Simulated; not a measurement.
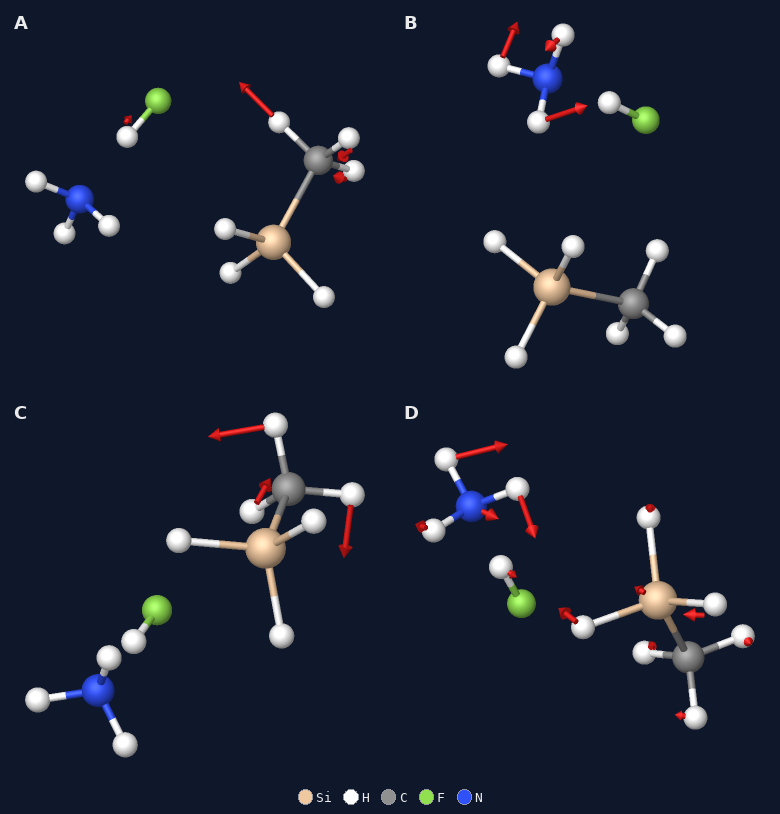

4 normal modes of one molecule or complex, as arrows. Harmonic vibrations computed with RKS PBE0-D4/def2-TZVP at a stationary point of the same level.

**Match the panels to the wavenumbers 84 cm⁻¹, 1448 cm⁻¹, 1662 cm⁻¹, 3151 cm⁻¹.**

A: 3151 cm⁻¹, out-of-phase stretching of 2 C–H bonds
B: 1662 cm⁻¹, H–N–H bending
C: 1448 cm⁻¹, H–C–H bending
D: 84 cm⁻¹

Run time: the PBE0-D4/def2-TZVP vibrational analysis behind this (14 atoms in its input) needed 82 s (wall time) on 8 threads of Arm Neoverse V2. The host was shared, and the program was a development build.
